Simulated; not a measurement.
C3H11Al: several calculations on one system

## 1. Relaxation

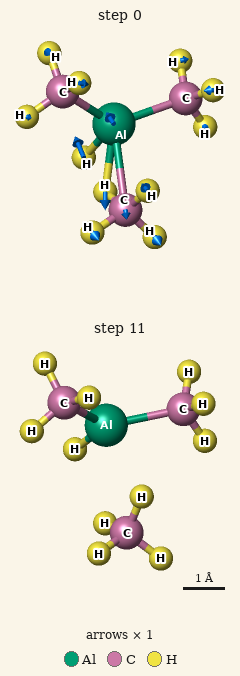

The structure of C₃H₁₁Al (started from a transition state, displaced along its imaginary mode) before (top) and after (bottom) a relaxation, at one scale. The blue arrows give the displacements, at their true length.

A ball-and-stick model, seen at a tilt.

The calculation used an electronic-structure code, RKS PBE0-D4/def2-TZVP.

Input file:
```yaml
crystal:
  periodic: [false, false, false]
  atoms:
    - {symbol: Al, position_ang: [-0.187172, -0.264845, -0.420249]}
    - {symbol: C, position_ang: [0.330095, 1.709511, 0.545394]}
    - {symbol: C, position_ang: [-1.746984, -0.943677, 0.550833]}
    - {symbol: C, position_ang: [1.526405, -1.147440, -0.770614]}
    - {symbol: H, position_ang: [-0.095739, 1.438335, -0.457389]}
    - {symbol: H, position_ang: [-0.600370, 0.784020, -1.600516]}
    - {symbol: H, position_ang: [-0.437690, 2.385229, 0.927414]}
    - {symbol: H, position_ang: [0.631613, 1.070883, 1.428608]}
    - {symbol: H, position_ang: [1.228271, 2.256250, 0.261461]}
    - {symbol: H, position_ang: [-2.527245, -0.181925, 0.626357]}
    - {symbol: H, position_ang: [-1.535106, -1.320089, 1.552068]}
    - {symbol: H, position_ang: [-2.162770, -1.773646, -0.029377]}
    - {symbol: H, position_ang: [2.212478, -0.481359, -1.297631]}
    - {symbol: H, position_ang: [1.332145, -1.998340, -1.431357]}
    - {symbol: H, position_ang: [2.032069, -1.532907, 0.115197]}
basis:
  gaussian: {orbitals: def2-TZVP}
hamiltonian: {xc: pbe0, dispersion: d4}
relax: {f_tol: 0.005, max_steps: 200}
```

Run as
```bash
dft run in.yaml --threads 8 --pin off --events-out ev --progress --plain --max-ram 19148MiB
```

### What changed between the two?

The energy falls by 0.845 eV in 9 accepted moves (11 points after the start). The largest force component goes from 2.1 to 0.0041 eV/Å. The line search rejected the trial steps at points 4, 7 of the run, counted from 0. The largest move after the best rigid fit is that of H6, 0.71 Å. Largest moves by element: H 0.71 Å, Al 0.50 Å, C 0.25 Å. Among the contacts that change: Al1–H5 1.706 → 2.438 Å, Al1–C2 2.258 → 2.934 Å, C2–H8 1.131 → 1.092 Å, Al1–H6 1.632 → 1.597 Å. Bonds break, among them: Al1–H5 (1.71 → 2.44 Å). Bond angles that change, for instance: H5–C2–H8 131.5° → 112.7°, C3–Al1–C4 129.0° → 122.0°, H5–C2–H7 101.3° → 108.2°.

## 2. Relaxation

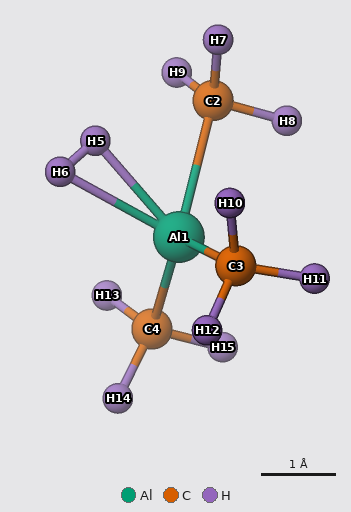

This is the input geometry for a relaxation of C₃H₁₁Al (started from a transition state, displaced along its imaginary mode). The picture is a ball-and-stick view, seen from a free direction.

Theory: RKS PBE0-D4/def2-TZVP.

Input file:
```yaml
crystal:
  periodic: [false, false, false]
  atoms:
    - {symbol: Al, position_ang: [-0.076970, -0.185820, -0.160060]}
    - {symbol: C, position_ang: [0.377395, 1.607367, 0.681540]}
    - {symbol: C, position_ang: [-1.743810, -0.942127, 0.524601]}
    - {symbol: C, position_ang: [1.505261, -1.146276, -0.786563]}
    - {symbol: H, position_ang: [-0.321811, 1.316512, -0.999654]}
    - {symbol: H, position_ang: [-0.569181, 0.969937, -1.555916]}
    - {symbol: H, position_ang: [-0.430223, 2.308730, 0.923758]}
    - {symbol: H, position_ang: [0.711777, 1.166444, 1.605594]}
    - {symbol: H, position_ang: [1.212721, 2.192176, 0.272434]}
    - {symbol: H, position_ang: [-2.523318, -0.180112, 0.626483]}
    - {symbol: H, position_ang: [-1.537244, -1.314647, 1.537825]}
    - {symbol: H, position_ang: [-2.161564, -1.779855, -0.039765]}
    - {symbol: H, position_ang: [2.208804, -0.479362, -1.295358]}
    - {symbol: H, position_ang: [1.322593, -2.004665, -1.437265]}
    - {symbol: H, position_ang: [2.025571, -1.528304, 0.102546]}
basis:
  gaussian: {orbitals: def2-TZVP}
hamiltonian: {xc: pbe0, dispersion: d4}
relax: {f_tol: 0.005, max_steps: 200}
```

Launched with:
```bash
dft run in.yaml --threads 8 --pin off --events-out ev --progress --plain --max-ram 19148MiB
```

### Where does the relaxation end?

Over 13 accepted moves (14 points after the start) the energy falls by 79.0 kJ/mol. Largest force component: 3.4 eV/Å at the start, 0.0045 eV/Å at the end. The line search rejected the trial step at point 6 of the run, counted from 0. H5 moves most after the best rigid fit: 0.70 Å. Largest moves by element: H 0.70 Å, Al 0.37 Å, C 0.31 Å. Near-neighbour distances that change, for instance: Al1–H5 1.738 → 2.368 Å, Al1–H6 1.878 → 2.389 Å, Al1–C2 2.032 → 1.963 Å, H5–H6 0.701 → 0.753 Å. Bonds break, among them: Al1–H5 (1.74 → 2.37 Å). Bond angles that change, for instance: Al1–C2–H8 93.6° → 109.5°, C3–Al1–C4 127.8° → 119.8°, C2–Al1–C3 112.8° → 119.7°.

History of the run:

```csv
step,"E − E(0), kJ/mol","largest force component, eV/Å",note
0,0.00,3.4125,
1,-47.95,0.8722,
2,-67.08,0.9855,
3,-73.37,0.3640,
4,-77.97,0.2365,
5,-78.76,0.0453,
6,-78.16,0.4900,rejected
7,-78.92,0.0284,
8,-78.98,0.0439,
9,-79.00,0.0070,
10,-79.01,0.0088,
11,-79.01,0.0068,
12,-79.01,0.0067,
13,-79.02,0.0070,
14,-79.02,0.0045,
```

The structure at the end:

```xyz
15

Al    0.0646   -0.0965    0.1751
C     0.4929    1.6500    0.9620
C    -1.6734   -0.9280    0.5412
C     1.4681   -1.1270   -0.7272
H    -0.5852    1.2672   -1.6484
H    -0.7529    0.6023   -1.9587
H    -0.3818    2.2993    1.0631
H     0.8921    1.5078    1.9738
H     1.2581    2.1951    0.4015
H    -2.4776   -0.1940    0.6486
H    -1.6301   -1.4846    1.4854
H    -1.9712   -1.6462   -0.2286
H     2.1955   -0.4900   -1.2393
H     1.0701   -1.8396   -1.4558
H     2.0309   -1.7156    0.0077
```

The end point in the same view:

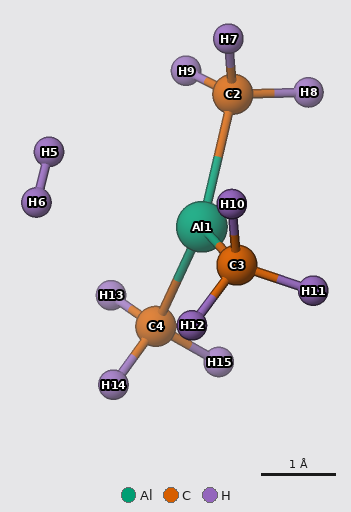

## 3. Reaction

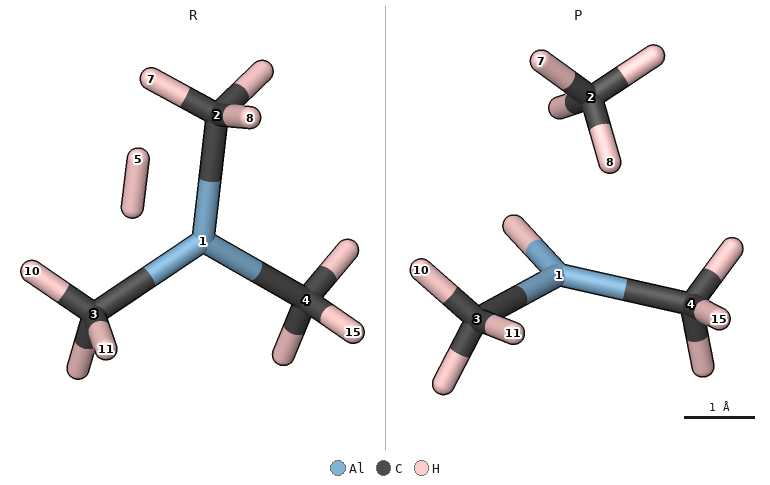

Reactant (R) and product (P) of one elementary step of C₃H₁₁Al. A stick model, seen from a free direction.

Stationary points at PBE0-D4/def2-TZVP, single-point energies with CCSD(T)/CBS, r2SCAN0-D4, BHLYP-D4 (def2-TZVPP where no basis is named). The energies are electronic, without zero-point or thermal terms, and both ends are the relaxed geometries reached downhill from the saddle, with any fragments still in contact. CCSD(T)/CBS stands for a frozen-core estimate: MP2 correlation extrapolated from def2-TZVPP and def2-QZVPP, CCSD(T) minus MP2 from the smaller set.

R:
```xyz
15

Al    0.0646   -0.0963    0.1751
C     0.4924    1.6511    0.9604
C    -1.6731   -0.9281    0.5422
C     1.4685   -1.1272   -0.7263
H    -0.5858    1.2655   -1.6495
H    -0.7533    0.6002   -1.9592
H    -0.3825    2.3001    1.0610
H     0.8917    1.5099    1.9723
H     1.2574    2.1960    0.3993
H    -2.4775   -0.1943    0.6490
H    -1.6295   -1.4838    1.4869
H    -1.9707   -1.6471   -0.2269
H     2.1956   -0.4904   -1.2390
H     1.0706   -1.8406   -1.4542
H     2.0315   -1.7149    0.0091
```

P:
```xyz
15

Al   -0.3659   -0.4881   -0.8246
C     0.3871    1.9341    0.6494
C    -1.7091   -0.9954    0.5053
C     1.4601   -1.1902   -0.7755
H    -0.0264    1.8816   -0.3640
H    -0.8334    0.3413   -2.1067
H    -0.2846    2.5362    1.2591
H     0.4903    0.9505    1.1130
H     1.3710    2.3969    0.5923
H    -2.4147   -0.1835    0.7052
H    -1.2712   -1.3077    1.4575
H    -2.3038   -1.8388    0.1348
H     2.1872   -0.4688   -1.1598
H     1.5376   -2.0786   -1.4135
H     1.7757   -1.4897    0.2278
```

### What is the transition state like, and how high is the barrier?

Counted by bonded pieces, R holds C₃H₉Al + H₂ and P holds CH₄ + C₂H₇Al. From R over the saddle to P, bonds form: Al1–H6 (2.39 → 1.75 → 1.60 Å), C2–H5 (2.85 → 1.48 → 1.10 Å). Bonds break: Al1–C2 (1.96 → 2.15 → 2.93 Å), H5–H6 (0.75 → 1.06 → 2.46 Å). The saddle has one imaginary mode, 1281i cm⁻¹. The end P keeps a soft imaginary mode of 42i cm⁻¹, so it isn't quite a minimum. With CCSD(T)/CBS the barrier is 1.21 eV from R and 1.50 eV from P, and P lies 0.29 eV below R.

```
      level  barrier from R (eV)  barrier from P (eV)  P less R (eV)
CCSD(T)/CBS                 1.21                 1.50          −0.29
 r2SCAN0-D4                 1.05                 1.35          −0.30
   BHLYP-D4                 1.26                 1.63          −0.37
```

Against CCSD(T)/CBS, BHLYP-D4 comes closest on the barrier from R (+0.05 eV) and r2SCAN0-D4 misses most (−0.16 eV).

Saddle geometry:

```xyz
15

Al   -0.1321   -0.2253   -0.2902
C     0.3537    1.6584    0.6135
C    -1.7454   -0.9429    0.5377
C     1.5158   -1.1469   -0.7786
H    -0.2088    1.3774   -0.7285
H    -0.5848    0.8770   -1.5782
H    -0.4340    2.3470    0.9256
H     0.6717    1.1187    1.5171
H     1.2205    2.2242    0.2669
H    -2.5253   -0.1810    0.6264
H    -1.5362   -1.3174    1.5449
H    -2.1622   -1.7768   -0.0346
H     2.2106   -0.4804   -1.2965
H     1.3274   -2.0015   -1.4343
H     2.0288   -1.5306    0.1089
```

The saddle point in the same view, with dashed sticks for the bonds that form or break:

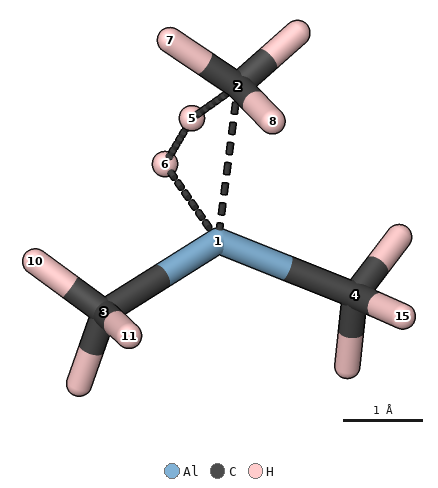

Limits of the set-up: the start holds two separate molecules, 2.4 Å apart at their closest, whose relative position is a soft coordinate.

Wall-clock times with 15 atoms in the input, where recorded: BHLYP-D4/def2-TZVPP (3 runs), 1.2 to 1.6 s each; r2SCAN0-D4/def2-TZVPP (3 runs), 2.2 to 2.6 s each; PBE0-D4/def2-TZVP (2 runs), 20 to 25 s each; PBE0-D4/def2-TZVP vibrational analysis (3 runs), 81 to 92 s each. They ran on 8 threads of Arm Neoverse V2. The times give a sense of scale, and aren't a controlled comparison. The hosts were shared, so the times are rough. The program was a development build.
